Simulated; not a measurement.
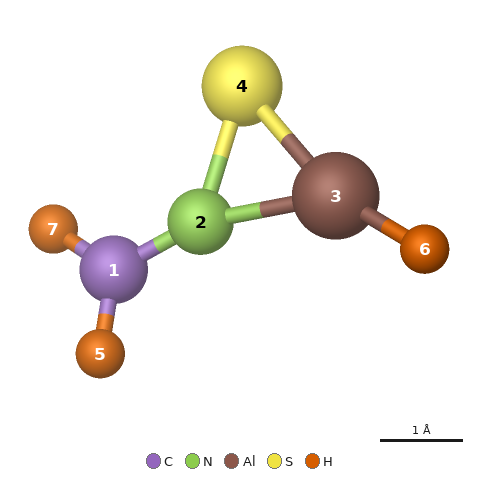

The atoms are numbered. The species has charge +1 and is a spin singlet. The geometry was computed by an optimisation with PBE0-D4/def2-TZVP. No frequency run is at hand to confirm it as a minimum.

Give these bond angles: N2–C1–H5, N2–C1–H7, H5–C1–H7, C1–N2–Al3, C1–N2–S4, Al3–N2–S4, N2–Al3–S4, N2–Al3–H6, S4–Al3–H6, N2–S4–Al3.

```csv
angle,degrees
N2–C1–H5,118.3
N2–C1–H7,121.7
H5–C1–H7,120.0
C1–N2–Al3,161.0
C1–N2–S4,127.3
Al3–N2–S4,71.7
N2–Al3–S4,52.1
N2–Al3–H6,143.2
S4–Al3–H6,164.8
N2–S4–Al3,56.3
```

A run of the PBE0-D4/def2-TZVP calculation behind this (7 atoms in its input) needed 30 s on 2 threads of Arm Neoverse V2. The host was shared, and the program was a development build.
